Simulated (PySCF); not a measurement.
**C7H8ClFO (SMILES C=C/C(CC)=C(/Cl)C(=O)F): density, localisation and related maps**

```csv
atom,x (Å),y (Å),z (Å)
C,-0.3698,-1.8401,-1.4302
C,-0.9500,-0.8129,-0.8088
C,-0.3454,-0.0325,0.2521
C,0.9366,-0.5125,0.8659
C,2.1345,0.1130,0.1431
C,-0.9030,1.1348,0.6802
Cl,-0.1608,2.0456,1.9600
C,-2.1191,1.7384,0.1509
O,-2.8043,1.4062,-0.7619
F,-2.4792,2.8510,0.8483
H,-0.8872,-2.3670,-2.2133
H,0.6249,-2.1874,-1.2087
H,-1.9390,-0.5118,-1.1170
H,0.9707,-0.2252,1.9169
H,0.9930,-1.5985,0.8076
H,2.1219,-0.1429,-0.9135
H,3.0615,-0.2475,0.5817
H,2.1061,1.1954,0.2350
```

Geometry: GFN2-xTB.

Computed with PBE0/pcSseg-1, SCF density, gas phase, non-relativistic (PySCF 2.14.0).

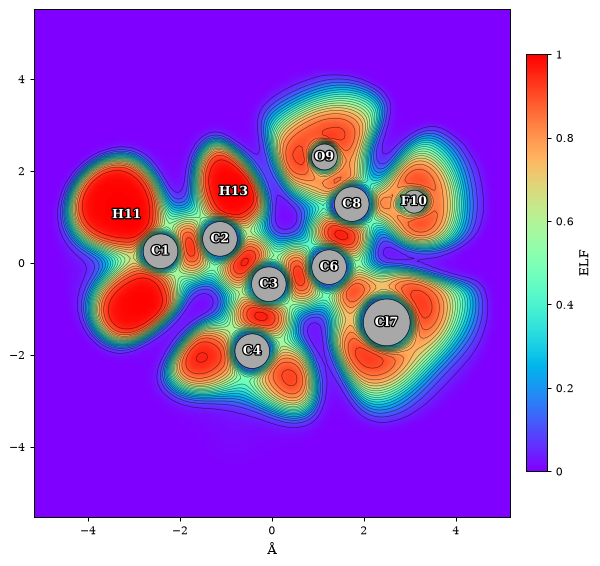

Figure 1. Electron localisation function on the plane of atoms C2, C3 and C4. Grey discs cover the atomic cores.

**Interpret the plot.**

Atoms in the plane: C, Cl, O, F and H. C–O (1.19 Å): the ELF peaks at about 0.85 between the atoms (a multiple bond). C–C (1.33 Å): the ELF peaks at about 0.95 between the atoms: a short, multiple covalent bond. C–F (1.36 Å): the ELF peaks at about 0.80 between the atoms: a shared but strongly polarised pair. C–Cl (1.74 Å): the ELF peaks at about 0.90 between the atoms: a shared electron pair. C–H (1.08 Å): the ELF climbs to about 1 towards the hydrogen, as it does in any bond to H; a covalent bond by its length. The ELF also peaks beside Cl7, F10 and O9, away from the bonds: lone-pair regions.

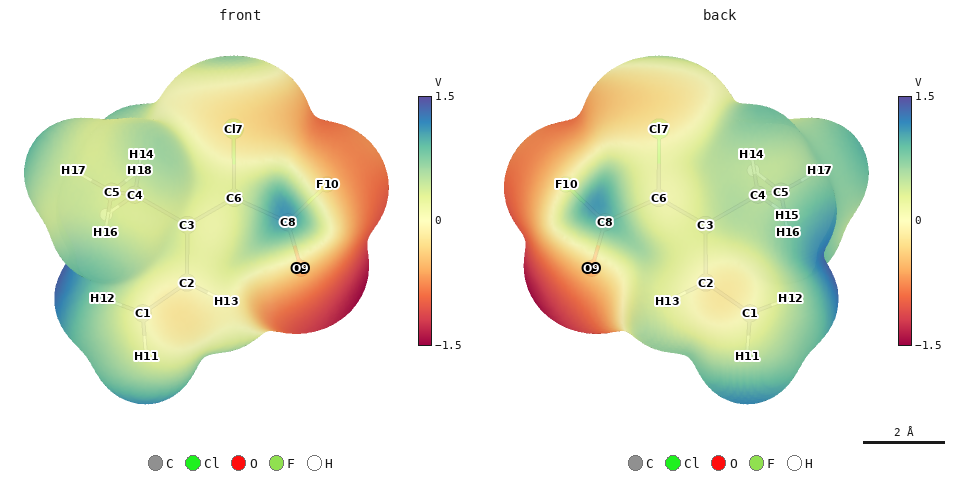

Figure 2. The electrostatic potential painted on the density surface at 0.002 e/bohr³, seen from the front and from behind; the colour scale runs from red (negative) to blue (positive).

**Where is the surface potential most negative and most positive?**

The most negative region (about −1.4 V) lies over O9, the most positive (about +1.3 V) over H12. Cl7 shows a σ-hole: about +0.7 V at the tip opposite its bond, against about −0.1 V on its flanks. O9 is a likely acceptor of a hydrogen bond.

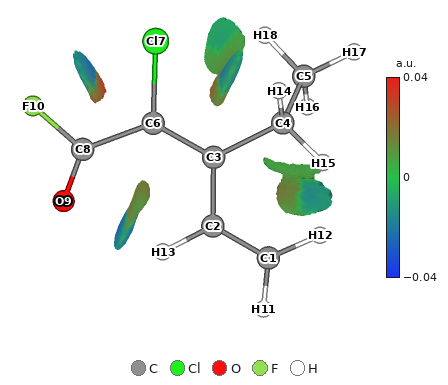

Figure 3. Non-covalent interaction (NCI) plot: the surface where the reduced density gradient is 0.6, for densities under 0.05 a.u., coloured by sign(λ₂)ρ; seen at an oblique angle.

**What holds or crowds the atoms apart from the covalent bonds?**

H13···O9 (2.1 Å): a weak contact, attractive (blue-green) on one side and crowded (olive to red) on the other; Cl7···F10 (2.7 Å): a weak contact, attractive (blue-green) on one side and crowded (olive to red) on the other; between H15 and C4 on one side and C1 and H12 on the other: a weak contact, attractive (blue-green) on one side and crowded (olive to red) on the other; between H14 and C4 on one side and Cl7 and C6 on the other: a weak contact, attractive (blue-green) on one side and crowded (olive to red) on the other.

The PBE0/pcSseg-1 NMR shielding run behind this (18 atoms in its input) needed 58 s of wall time on one thread of Arm Neoverse V1, with a peak memory of 1 GiB. The host was shared with other jobs, which can slow a run.
